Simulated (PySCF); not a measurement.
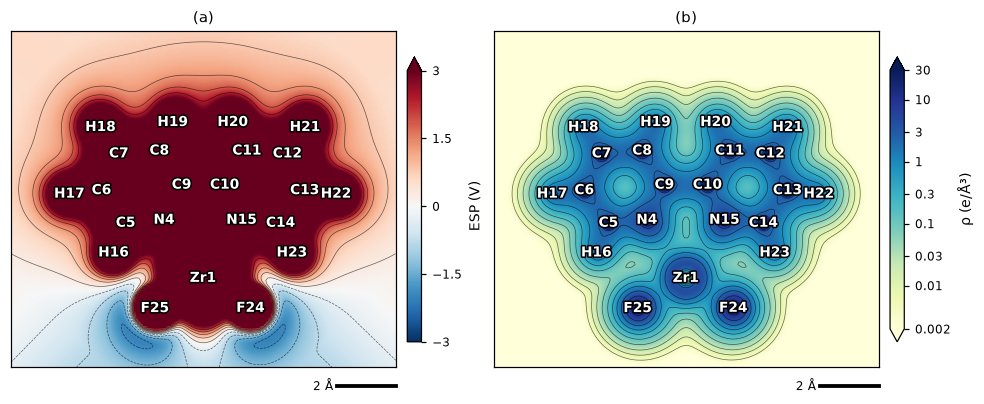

*C₁₀H₈F₄N₂Zr (ZrF4(bpy)). (a) electrostatic potential; (b) electron density on the plane of atoms C14, C13 and H22.*

Geometry: PBE0-D3(BJ)/def2-SVP; core potentials replace the inner electrons of Zr.

The calculation used CAM-B3LYP/def2-SVPD, SCF density, gas phase, scalar-relativistic core potentials on the heavy atoms in PySCF.

| atom | x (Å) | y (Å) | z (Å) |
| --- | --- | --- | --- |
| Zr | -1.8129 | -1.8586 | -0.0071 |
| F | -1.4948 | -1.5444 | 1.8931 |
| F | -1.5114 | -1.5474 | -1.9100 |
| N | 0.5307 | -1.3604 | -0.0141 |
| C | 1.4100 | -2.3603 | -0.0192 |
| C | 2.7837 | -2.1372 | -0.0131 |
| C | 3.2363 | -0.8223 | -0.0011 |
| C | 2.3109 | 0.2165 | 0.0043 |
| C | 0.9475 | -0.0862 | -0.0021 |
| C | -0.1144 | 0.9491 | 0.0025 |
| C | 0.1546 | 2.3194 | 0.0151 |
| C | -0.9078 | 3.2177 | 0.0175 |
| C | -2.2106 | 2.7320 | 0.0071 |
| C | -2.3994 | 1.3530 | -0.0045 |
| N | -1.3777 | 0.4993 | -0.0067 |
| H | 0.9829 | -3.3677 | -0.0280 |
| H | 3.4748 | -2.9811 | -0.0174 |
| H | 4.3059 | -0.6018 | 0.0040 |
| H | 2.6526 | 1.2508 | 0.0132 |
| H | 1.1799 | 2.6875 | 0.0233 |
| H | -0.7145 | 4.2926 | 0.0276 |
| H | -3.0716 | 3.4015 | 0.0082 |
| H | -3.3956 | 0.9006 | -0.0115 |
| F | -3.7050 | -1.4473 | -0.0016 |
| F | -1.3639 | -3.7416 | -0.0090 |

### What does the map show?

- Atoms in the plane: Zr, N, C, H and F.
- C–N (1.33 Å): the density is about 2.5 e/Å³ at the midpoint.
- C–C (1.39 Å): the density is about 2.1 e/Å³ at the midpoint.
- Zr–F (1.94 Å): ρ is about 0.85 e/Å³ halfway.
- Zr–N (2.40 Å): the density is about 0.36 e/Å³ at the midpoint.
- C–H (1.09 Å): ρ is about 2 e/Å³ halfway.
- Outside the dense part of the molecule the potential is most negative (−2.0 V) near F24 and F25.

Run time: the TDDFT CAM-B3LYP/def2-SVPD run behind this (25 atoms in its input) needed 5.2 min (wall time) on 2 threads of Intel Xeon 6975P-C, with a peak memory of 4.3 GiB. The host was shared, so the time is rough.
